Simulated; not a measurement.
# Cost against accuracy for a junction: linear K chain, part 2 of 5

Aim: which of lead length, box width, cutoff and smearing moves the conductance, and what does each cost?

DFT PBE, plane waves, PAW; relaxation of a chain's period (the session's first sound run).

So far. Step 2 (The relaxed wire): The cell's length comes to 4.282 Å with no moment. That is +13 % against the start, more than a small adjustment.

### 3. Transmission between the leads, lattice sites 14, setting base run

This step: DFT PBE, plane waves, PAW; transmission of a junction in a chain.

System of this step: linear K chain, one atom replaced by Co. The cell holds 14 atoms: 13 K and 1 Co. Its edges and angles: a = 7.500 Å, b = 7.500 Å, c = 58.561 Å, α = 90.0°, β = 90.0°, γ = 90.0°. Vacuum lies along a and b. The structure's axis is c.

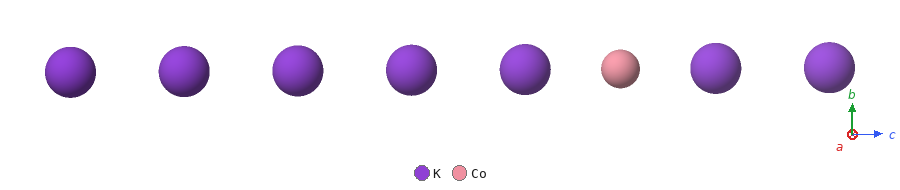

The cell of this step (potassium purple, cobalt pink). Drawn is a stretch of 29 Å of the 59 Å that the cell measures along c, seen along the normal of the bc plane.

The base run has 14 atoms, a box of 7.5 Å, 420 eV and a smearing of 0.05 eV. The cell is read as a scatterer between two semi-infinite leads, named by two sites one period apart, and the states in its potential are matched to the leads' at each energy.

Contents of input.yaml:

```yaml
crystal:
  lattice:
    - [7.5, 0.0, 0.0]
    - [0.0, 7.5, 0.0]
    - [0.0, 0.0, 58.5610586483]
  atoms:
    - { symbol: K, position: [0.5, 0.5, 0.0] }
    - { symbol: K, position: [0.5, 0.5, 0.073119115] }
    - { symbol: K, position: [0.5, 0.5, 0.146238229] }
    - { symbol: K, position: [0.5, 0.5, 0.219357344] }
    - { symbol: K, position: [0.5, 0.5, 0.292476459] }
    - { symbol: K, position: [0.5, 0.5, 0.365595573] }
    - { symbol: K, position: [0.5, 0.5, 0.438714688] }
    - { symbol: Co, position: [0.5, 0.5, 0.5], spin: 2.0 }
    - { symbol: K, position: [0.5, 0.5, 0.561285312] }
    - { symbol: K, position: [0.5, 0.5, 0.634404427] }
    - { symbol: K, position: [0.5, 0.5, 0.707523541] }
    - { symbol: K, position: [0.5, 0.5, 0.780642656] }
    - { symbol: K, position: [0.5, 0.5, 0.853761771] }
    - { symbol: K, position: [0.5, 0.5, 0.926880885] }
magnetization:
  spin_polarized: true
kpoints:
  mp_grid: { grid: [1, 1, 3] }
scf:
  occupations: { method: fermi_dirac, width: 0.05 }
hamiltonian:
  xc: pbe
output:
  transmission:
    e_range: [-2, 2]
    de: 0.035
    kmesh: [1, 1]
    reduced_basis: true
    leads: [[13, 0]]
  write_potential: true
  write_density: true
  volumetric_format: npy
```

Run with:

```console
> dft run input.yaml --threads 4 --pin off --max-ram 8192MiB --backend cpu --events-out ev --progress --plain --runs-dir out
```

Numbers of over 12 decimals in the logs are rounded to 6 here.

The log of the run:

```text
[...]
Crystal: 14 atoms, lattice volume = 3294.060 Å³
Basis set: ecut = 420 eV, 64443 PW (Γ)
Bands: 82, of which v1, the nominal top of the filled ones, is band 67 counted from 1 (66 counted from 0)
Symmetry: 16 space group operations
[...]
k-points: 2 of 3
[...]
Starting moments: Σ|m| = 2 μB on 1 of 14 sites
[...]
SCF iter   1: F=—  HF=-25108.322497 eV  |F-HF|=—  |Δ(HF+E_count)|=         —  Δρ=1.51e-2 (↑8.90e-3 ↓1.51e-2)  dr2=3.10e1  dr2_m=2.95e-1  M=1.554 μB ∫|m|=1.633 μB  β_m=0.30  ethr=3.10e-3  ⟨swp⟩=15.2  Hψ=1838  notcnv=0  defer=1
[...]
spin=Collinear: LDOS preconditioning applied to the charge; magnetization (m = ρ↑ − ρ↓) channel mixes plain (no charge-response kernel on spin).
SCF iter   2: F=—  HF=-25108.972447 eV  |F-HF|=—  |Δ(HF+E_count)|=   6.50e-1  Δρ=6.48e-3 (↑6.48e-3 ↓5.71e-3)  dr2=1.23e1  dr2_m=9.05e-3  M=1.884 μB ∫|m|=1.928 μB  β_m=0.45  ethr=3.10e-3  ⟨swp⟩=3.2  Hψ=495  notcnv=0  defer=11
[...]
SCF iter  27: F=-25110.671320 eV  HF=-25110.671320 eV  |F-HF|=3.10e-8  |Δ(HF+E_count)|=   6.60e-9  Δρ=7.38e-7 (↑7.47e-8 ↓7.38e-7)  dr2=3.41e-8  dr2_m=3.63e-9  M=2.498 μB ∫|m|=3.046 μB  ethr=5.38e-12  ⟨swp⟩=31.2  Hψ=2557  notcnv=0
SCF 1 converged in 27 iterations: F = -25110.671320 eV  dr2 = 3.41e-8
[...]
transmission: 146 of 876 steps passed
transmission: 219 of 876 steps passed
[...]
transmission: 876 of 876 steps passed
Symmetry: 8 space group operations
[...]
Starting moments: Σ|m| = 2 μB on 1 of 14 sites; this step starts from the density that it was given
[...]
SCF iter   9: F=-25110.858667 eV  HF=-25110.858668 eV  |F-HF|=2.65e-8  |Δ(HF+E_count)|=  3.64e-12  Δρ=5.36e-7 (↑2.30e-7 ↓5.36e-7)  dr2=2.89e-8  dr2_m=9.25e-10  M=2.474 μB ∫|m|=3.144 μB  ethr=2.15e-11  ⟨swp⟩=1.0  Hψ=950  notcnv=0
SCF 2 converged in 9 iterations: F = -25110.858667 eV  dr2 = 2.89e-8
[...]
SCF iter   2: F=-25110.858668 eV  HF=-25110.858668 eV  |F-HF|=6.69e-9  |Δ(HF+E_count)|=   1.94e-9  Δρ=1.89e-7 (↑1.44e-7 ↓1.89e-7)  dr2=8.60e-9  dr2_m=1.12e-10  M=2.474 μB ∫|m|=3.144 μB  ethr=1.88e-11  ⟨swp⟩=56.8  Hψ=1523  notcnv=0
SCF 3 converged in 2 iterations: F = -25110.858668 eV  dr2 = 8.60e-9
transmission: 146 of 876 steps passed
transmission: 219 of 876 steps passed
[...]
transmission: 876 of 876 steps passed
Symmetry: 4 space group operations
[...]
SCF iter   4: F=—  HF=-25110.859442 eV  |F-HF|=—  |Δ(HF+E_count)|=   1.52e-3  Δρ=4.44e-4 (↑3.97e-5 ↓4.44e-4)  dr2=1.16e-2  dr2_m=1.29e-3  M=2.464 μB ∫|m|=3.049 μB  ethr=7.46e-7  ⟨swp⟩=1.0  Hψ=967  notcnv=0
an SCF from an earlier converged SCF that another search, or another magnetic order, replaced, along what its orbitals showed of its open shells (or to have them read), with 12 of the crystal's symmetry operations given up, reached no lower state that the run goes on to. This is no proof of a minimum
[...]
SCF iter   4: F=—  HF=-25110.858231 eV  |F-HF|=—  |Δ(HF+E_count)|=   2.05e-2  Δρ=2.36e-4 (↑1.22e-5 ↓2.36e-4)  dr2=4.07e-3  dr2_m=3.94e-4  M=2.465 μB ∫|m|=3.140 μB  ethr=7.46e-7  ⟨swp⟩=1.0  Hψ=1083  notcnv=0
an SCF along what the orbitals of the run's state read of its open shells (or to have them read: on a GPU, or by another smearing), with 12 of the crystal's symmetry operations given up, reached no lower state that the run goes on to. This is no proof of a minimum
[...]
SCF iter   4: F=—  HF=-25110.857444 eV  |F-HF|=—  |Δ(HF+E_count)|=   1.02e-3  Δρ=1.62e-4 (↑1.75e-5 ↓1.62e-4)  dr2=3.03e-3  dr2_m=2.01e-4  M=2.489 μB ∫|m|=3.148 μB  ethr=7.46e-7  ⟨swp⟩=1.0  Hψ=1004  notcnv=0
[...]
WARN: The input density's exchange-correlation potential varies sharply where the density is thin. Do not read a vacuum level from v_tot or v_xc, or from such a field of the output density. On a cell that repeats whose density bears no net charge and no dipole along the vacuum's axis use v_es (v_loc + v_h of the components); under efield.dipole_correction with no amplitude use v_es + v_field, which holds any external [...]
SCF converged after 2 iterations
Stability not told: the lowest value that the SCF's own minimisation read on its close, 1.4e-1 (residual 2.7e-3), is positive but too near zero to vouch for directions that it does not look along: no lower mode is shown, and none is ruled out
Magnetization: 2.4745 μB (68.2372 up, 65.7628 down)
Absolute magnetization: 3.1445 μB (∫|ρ↑−ρ↓|, with the PAW one-centre terms)
[...]
Per-site moments (μB) at R_I (Å): [(-0.000980535, 1.766297), (-8.923954159830227e-6, 1.766297), (-0.000337272, 1.766297), (0.000875272, 1.766297), (0.00314486, 1.766297), (0.00693097, 1.766297), (0.00803251, 1.480435), (2.220975, 1.480435), (0.00803251, 1.480435), (0.00693097, 1.766297), (0.00314486, 1.766297), (0.000875272, 1.766297), (-0.000337272, 1.766297), (-8.923954159110012e-6, 1.766297)]
Free energy (F): -25110.858668 eV
[...]
Internal energy: -25110.730643 eV  (E = F + TS)
E sigma→0 (E₀):  -25110.794655 eV
Entropy (-TS):   -0.128024 eV (-9.145 meV/atom)
Fermi energy:    -1.482865 eV
[...]
--- Band table (eV) ---
  k-point 0 ↑: bands = [... 63 lower, -2.0210, -1.9384, -1.8678, -1.7075, -1.6385, -1.4175, -1.2508, -0.9663, ... 11 higher]
  k-point 1 ↑: bands = [... 63 lower, -2.0149, -1.9523, -1.8449, -1.7461, -1.5941, -1.4565, -1.2069, -1.0273, ... 11 higher]
  k-point 0 ↓: bands = [... 63 lower, -1.6404, -1.5992, -1.5780, -1.3405, -1.2642, -0.9448, -0.8206, -0.5443, ... 11 higher]
  k-point 1 ↓: bands = [... 63 lower, -1.6404, -1.5992, -1.5391, -1.4058, -1.1901, -1.0210, -0.7369, -0.5462, ... 11 higher]
--- Transmission ---
  basis      : 497 plane waves across, 73 finite elements along
  points     : 1, standing for a mesh of 1 x 1
  filling    : by the input's occupations and mesh, since the crystals that have channels conduct as metals do. If one of these is a semiconductor, that mesh has misplaced its level
  energies   : 115 from -2.000000 to 1.990000 eV about the Fermi level, 0.035000 eV apart; the leads are filled to 0.000000 eV, and channels, transmission and decay are at -0.005000 eV
  crystal 0  : K1, at the sites [13, 0], period 4.2819 Å, over 55.67 Å; its Hamiltonian steps by up to 27.0 meV: too much for a lead, lay more layers or, if its atoms are ordered, name the step of that order
    offset         : up to 0.0000 Å between an atom of the period and one for which it stands
    filled         : 6.7 meV over the level at which it is neutral
    channels       : 1.000000e0 up, 1.000000e0 down
    conductance    : 1.3774e14 S/m² at 300 K; may be off by some 0.0 % by where its bands' edges are placed, 0.0 % from the distance to neutral
  junction   : crystal 0 to crystal 0, 2.14 to 56.42 Å
    transmission   : 1.997991e-1 up, 3.336760e-1 down
    error estimate : 4.464987e-5 up, 5.356419e-5 down from the reduction of the transverse basis, at the most 4.631253e-3 at 1.675000 eV
    conductance    : 3.8509e13 S/m² at 300 K (3.8670e13 on every other energy)
    error estimate : 0.4 % from the energy spacing and 0.0 % from band edges of the leads and from resonances (wavevectors taken as independent; lower de), 0.0 % from the reduction of the transverse basis, 28.6 % from the steps of its leads' Hamiltonians or their offsets (lay more layers), 1.0 % from the distance to neutral
    resistance     : 1.8040e-2 Ω µm² beyond half of each lead's own
```

Run time: 18 min. Hardware: 4 threads of Arm Neoverse V1, shared host; peak memory 5.3 GiB.

Reading the cycles: dr2 is the Hartree energy of the density residual (eV), the measure of convergence; HF is the Harris–Foulkes estimate of the energy, which meets the free energy F at convergence.

Numbers from this step:

| Quantity | Value |
| --- | --- |
| energy at zero smearing | -25110.7947 eV |
| total moment | 2.474 μB |
| absolute moment | 3.144 μB |
| transmission at the energy nearest the Fermi level, spin up | 0.1998 |
| transmission at the energy nearest the Fermi level, spin down | 0.3337 |
| channels at the energy nearest the Fermi level, spin up | 1 |
| channels at the energy nearest the Fermi level, spin down | 1 |
| step of the lead's Hamiltonian | 27 meV |
| conductance of the lead as this run defines it | 1.0000 G₀ |
| conductance of the junction | 0.2796 G₀ |

Table of transmission by energy, zero at the Fermi level:

```csv
energy (eV),spin up,spin down
-2.000,0,0
-1.790,0,0
-1.615,0,0
-1.405,0,0
-1.195,0,0
-0.985,0,0
-0.810,0,0
-0.600,0,0
-0.390,0.183,0.124
-0.215,0.413,0.145
-0.005,0.200,0.334
0.170,0.136,0.607
0.205,0.146,0.589
0.415,0.281,0.418
0.590,0.333,0.444
0.800,0.409,0.493
1.010,0.496,0.596
1.185,0.515,0.555
1.290,0.522,0.532
1.395,0.489,0.417
1.605,0,0
1.675,0.984,0.246
1.710,0.950,0.977
1.815,0.890,0.899
```

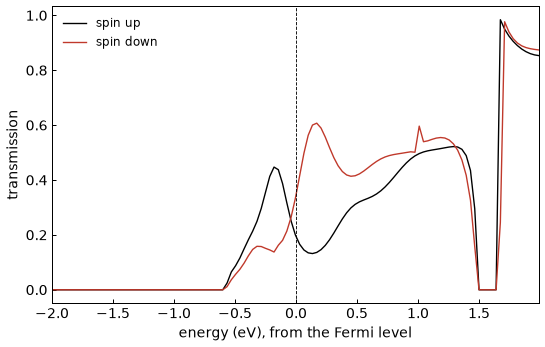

Transmission, plotted against energy.

Table of open channels of the lead by energy, zero at the Fermi level:

```csv
energy (eV),spin up,spin down
-0.985,0,0
-0.495,1,1
-0.005,1,1
0.485,1,1
1.010,1,1
1.500,0,0
```

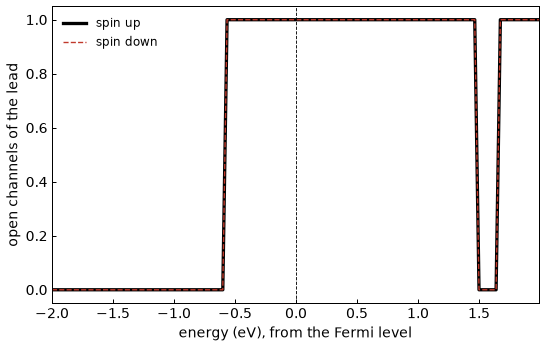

Open channels of the lead, plotted against energy.

Site moment by atom:

```csv
atom,site moment (μB)
K1,0.00
K2,0.00
K3,0.00
K4,0.00
K5,0.00
K6,0.01
K7,0.01
Co8,2.22
K9,0.01
K10,0.01
K11,0.00
K12,0.00
K13,0.00
K14,0.00
```

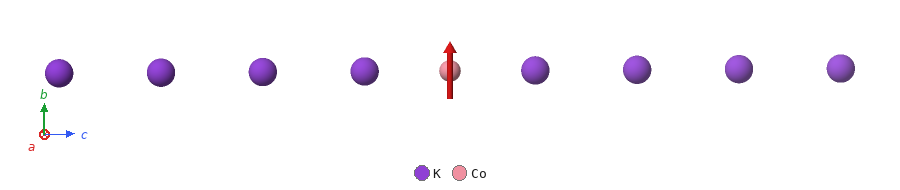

Site moment as arrows, the longest 2.22 μB. Up and down stand for the sign. Arrows give size and sign along the axis of quantisation, drawn up and down the page. Drawn is a stretch of 33 Å of the 59 Å that the cell measures along c, seen along the normal of the bc plane.

By hand: the program gives 3.8509 × 10^13 S/m² over the cell's cross-section of 56.25 Å² = 5.625 × 10^-19 m², so one cell conducts 2.166 × 10^-5 S. Divided by G0 = 2e²/h = 7.748 × 10^-5 S this is 0.280 G0, a resistance of 46.2 kΩ.

The conductance is 0.280 G₀, with 1 spin-up and 1 spin-down channels open in the lead. The lead's Hamiltonian steps by 27.0 meV, which the program calls too much for a lead. The largest term of the program's error estimate is 29 %.

### 4. Transmission between the leads, lattice sites 8, k-mesh 1×1×4

System of this step: linear K chain, one atom replaced by Co. The cell holds 8 atoms: 7 K and 1 Co. Cell: a = 7.500 Å, b = 7.500 Å, c = 32.869 Å, α = 90.0°, β = 90.0°, γ = 90.0°. Vacuum lies along a and b. The structure's axis is c.

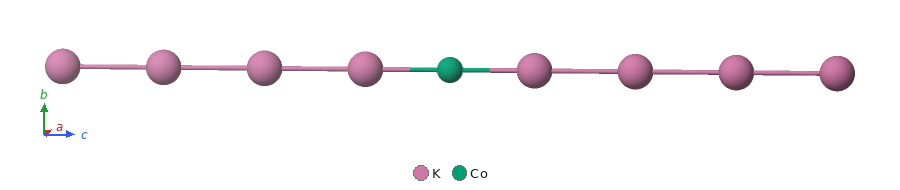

The cell of this step (potassium pink, cobalt teal). Some periodic images of atoms are drawn too.

From the base run, the number of lead atoms is changed: the potential has to level off between the scatterer and its image for the ends to act as leads. Against the base run, the mesh along the wire has 4 points against 3.

Contents of input.yaml:

```yaml
crystal:
  lattice:
    - [7.5, 0.0, 0.0]
    - [0.0, 7.5, 0.0]
    - [0.0, 0.0, 32.8694620847]
  atoms:
    - { symbol: K, position: [0.5, 0.5, 0.0] }
    - { symbol: K, position: [0.5, 0.5, 0.13027085] }
    - { symbol: K, position: [0.5, 0.5, 0.2605417] }
    - { symbol: K, position: [0.5, 0.5, 0.39081255] }
    - { symbol: Co, position: [0.5, 0.5, 0.5], spin: 2.0 }
    - { symbol: K, position: [0.5, 0.5, 0.60918745] }
    - { symbol: K, position: [0.5, 0.5, 0.7394583] }
    - { symbol: K, position: [0.5, 0.5, 0.86972915] }
magnetization:
  spin_polarized: true
kpoints:
  mp_grid: { grid: [1, 1, 4] }
scf:
  occupations: { method: fermi_dirac, width: 0.05 }
hamiltonian:
  xc: pbe
output:
  transmission:
    e_range: [-2, 2]
    de: 0.035
    kmesh: [1, 1]
    reduced_basis: true
    leads: [[7, 0]]
  write_potential: true
  write_density: true
  volumetric_format: npy
```

The log of the run:

```text
[...]
Crystal: 8 atoms, lattice volume = 1848.907 Å³
Basis set: ecut = 420 eV, 36205 PW (Γ)
Bands: 50, of which v1, the nominal top of the filled ones, is band 40 counted from 1 (39 counted from 0)
Symmetry: 16 space group operations
[...]
k-points: 3 of 4
[...]
Starting moments: Σ|m| = 2 μB on 1 of 8 sites
[...]
SCF iter   1: F=—  HF=-15883.015757 eV  |F-HF|=—  |Δ(HF+E_count)|=         —  Δρ=1.96e-2 (↑1.19e-2 ↓1.96e-2)  dr2=2.56e1  dr2_m=2.59e-1  M=1.558 μB ∫|m|=1.583 μB  β_m=0.30  ethr=3.10e-3  ⟨swp⟩=19.7  Hψ=1778  notcnv=0
[...]
SCF iter  15: F=-15885.239735 eV  HF=-15885.239735 eV  |F-HF|=7.36e-8  |Δ(HF+E_count)|=   4.55e-7  Δρ=1.06e-6 (↑7.54e-7 ↓1.06e-6)  dr2=5.17e-8  dr2_m=8.50e-9  M=2.309 μB ∫|m|=2.504 μB  ethr=3.88e-11  ⟨swp⟩=23.8  Hψ=1973  notcnv=0
SCF 1 converged in 15 iterations: F = -15885.239735 eV  dr2 = 5.17e-8
[...]
transmission: 84 of 504 steps passed
transmission: 126 of 504 steps passed
[...]
transmission: 504 of 504 steps passed
Symmetry: 8 space group operations
[...]
SCF iter   1: F=—  HF=-15885.239735 eV  |F-HF|=—  |Δ(HF+E_count)|=         —  Δρ=1.06e-6 (↑7.53e-7 ↓1.06e-6)  dr2=5.19e-8  dr2_m=8.56e-9  M=2.309 μB ∫|m|=2.504 μB  ethr=8.62e-11  ⟨swp⟩=1.0  Hψ=3769  notcnv=0
[...]
spin=Collinear: Resta preconditioning applied to the charge; magnetization (m = ρ↑ − ρ↓) channel mixes plain (no charge-response kernel on spin).
SCF iter   2: F=—  HF=-15885.428294 eV  |F-HF|=—  |Δ(HF+E_count)|=   1.89e-1  Δρ=2.30e-3 (↑1.24e-3 ↓2.30e-3)  dr2=2.35e-1  dr2_m=5.69e-3  M=2.366 μB ∫|m|=2.560 μB  ethr=1.96e-6  ⟨swp⟩=1.0  Hψ=1806  notcnv=0
[...]
SCF iter  11: F=-15885.427939 eV  HF=-15885.427939 eV  |F-HF|=2.13e-10  |Δ(HF+E_count)|=  2.18e-11  Δρ=8.46e-8 (↑4.93e-8 ↓8.46e-8)  dr2=2.52e-10  dr2_m=6.80e-11  M=2.216 μB ∫|m|=2.424 μB  ethr=1.00e-12  ⟨swp⟩=1.0  Hψ=880  notcnv=0
SCF 2 converged in 11 iterations: F = -15885.427939 eV  dr2 = 2.52e-10
[...]
SCF iter   2: F=-15885.427939 eV  HF=-15885.427939 eV  |F-HF|=5.62e-9  |Δ(HF+E_count)|=  9.82e-11  Δρ=4.01e-7 (↑5.24e-8 ↓4.01e-7)  dr2=5.94e-9  dr2_m=5.44e-10  M=2.216 μB ∫|m|=2.424 μB  ethr=1.00e-12  ⟨swp⟩=23.3  Hψ=910  notcnv=0
SCF 3 converged in 2 iterations: F = -15885.427939 eV  dr2 = 5.94e-9
transmission: 84 of 504 steps passed
transmission: 126 of 504 steps passed
[...]
transmission: 504 of 504 steps passed
Symmetry: 4 space group operations
[...]
SCF iter   4: F=—  HF=-15885.428789 eV  |F-HF|=—  |Δ(HF+E_count)|=   2.57e-3  Δρ=4.29e-4 (↑2.73e-5 ↓4.29e-4)  dr2=5.62e-3  dr2_m=7.33e-4  M=2.236 μB ∫|m|=2.443 μB  ethr=1.25e-6  ⟨swp⟩=1.0  Hψ=890  notcnv=0
this SCF's setup event announced max_iter 4: a cap that the engine derives, which gives way to 172 iterations because this look along open shells stands lower than the state that it set out from. From here on the SCF can send more iterations than it announced.
SCF iter   5: F=—  HF=-15885.429025 eV  |F-HF|=—  |Δ(HF+E_count)|=   2.36e-4  Δρ=1.18e-4 (↑1.51e-5 ↓1.18e-4)  dr2=4.00e-4  dr2_m=7.20e-5  M=2.221 μB ∫|m|=2.431 μB  ethr=1.25e-6  ⟨swp⟩=1.0  Hψ=663  notcnv=0
[...]
SCF iter  17: F=-15885.435005 eV  HF=-15885.435005 eV  |F-HF|=9.99e-9  |Δ(HF+E_count)|=  3.13e-10  Δρ=4.35e-7 (↑4.35e-7 ↓4.04e-7)  dr2=8.09e-9  dr2_m=4.48e-10  M=2.208 μB ∫|m|=2.429 μB  ethr=1.03e-11  ⟨swp⟩=1.0  Hψ=1058  notcnv=0
SCF 4 converged in 17 iterations: F = -15885.435005 eV  dr2 = 8.09e-9
[...]
SCF iter   3: F=-15885.435005 eV  HF=-15885.435005 eV  |F-HF|=5.81e-9  |Δ(HF+E_count)|=   1.16e-8  Δρ=2.93e-7 (↑2.93e-7 ↓2.80e-7)  dr2=5.36e-9  dr2_m=3.17e-10  M=2.208 μB ∫|m|=2.429 μB  ethr=7.72e-12  ⟨swp⟩=1.0  Hψ=861  notcnv=0
SCF 5 converged in 3 iterations: F = -15885.435005 eV  dr2 = 5.36e-9
transmission: 84 of 504 steps passed
transmission: 126 of 504 steps passed
[...]
transmission: 504 of 504 steps passed
Symmetry: 2 space group operations
[...]
SCF iter   3: F=—  HF=-15885.486525 eV  |F-HF|=—  |Δ(HF+E_count)|=   4.12e-2  Δρ=4.59e-3 (↑9.32e-4 ↓4.59e-3)  dr2=7.01e-1  dr2_m=5.90e-2  M=2.045 μB ∫|m|=2.272 μB  ethr=1.25e-6  ⟨swp⟩=1.0  Hψ=1165  notcnv=0
[...]
SCF converged after 3 iterations
Stability not told: the SCF's own minimisation came to no verdict on its close; the lowest value that the minimisation read is 1.2e-2 (residual 8.6e-4): no lower mode is shown, and none is ruled out
Magnetization: 2.2078 μB (41.1039 up, 38.8961 down)
Absolute magnetization: 2.4287 μB (∫|ρ↑−ρ↓|, with the PAW one-centre terms)
[...]
Per-site moments (μB) at R_I (Å): [(-6.947649814252808e-5, 1.766297), (-0.0025034, 1.766297), (0.00153545, 1.766297), (-0.00239187, 1.480435), (2.213020, 1.480435), (-0.00239187, 1.480435), (0.00153545, 1.766297), (-0.0025034, 1.766297)]
Free energy (F): -15885.435005 eV
[...]
Internal energy: -15885.358011 eV  (E = F + TS)
E sigma→0 (E₀):  -15885.396508 eV
Entropy (-TS):   -0.076995 eV (-9.624 meV/atom)
Fermi energy:    -1.481600 eV
[...]
--- Band table (eV; the first three rows and the last of 6) ---
  k-point 0 ↑: bands = [... 36 lower, -2.7915, -2.7914, -2.0238, -1.9062, -1.6192, -1.4358, -0.8939, -0.6426, ... 6 higher]
  k-point 1 ↑: bands = [... 36 lower, -2.7915, -2.7914, -2.0299, -1.8864, -1.6653, -1.3762, -0.9774, -0.5409, ... 6 higher]
  k-point 2 ↑: bands = [... 36 lower, -2.7915, -2.7914, -2.0351, -1.8631, -1.7059, -1.3155, -1.0522, -0.4284, ... 6 higher]
  k-point 2 ↓: bands = [... 36 lower, -1.6777, -1.6777, -1.5794, -1.2810, -1.0602, -0.5537, -0.4886, -0.4071, ... 6 higher]
--- Transmission ---
  basis      : 497 plane waves across, 42 finite elements along
  points     : 1, standing for a mesh of 1 x 1
[...]
filled         : 7.8 meV under the level at which it is neutral
    channels       : 1.000000e0 up, 1.000000e0 down
[...]
junction   : crystal 0 to crystal 0, 2.14 to 30.73 Å
    transmission   : 2.921134e-1 up, 4.193824e-1 down
[...]
conductance    : 4.8598e13 S/m² at 300 K (4.8568e13 on every other energy)
[...]
resistance     : 1.2967e-2 Ω µm² beyond half of each lead's own
```

It took 15 min on 4 threads; peak memory 2.8 GiB; 56 min of CPU time.

The run finished; it serves as a test, and its numbers are not taken as the result.

(Continued in part 3 of 5.)

[Logs are printed without paths, hosts, clocks, repeated set-up lines and the standing remarks that a program may print on its own settings, such as how far it seeks lower states.]

[Hosts, paths, dates, database ids (printed as entryN), source tags and the programs' standing remarks are cut or masked in the printed files.]
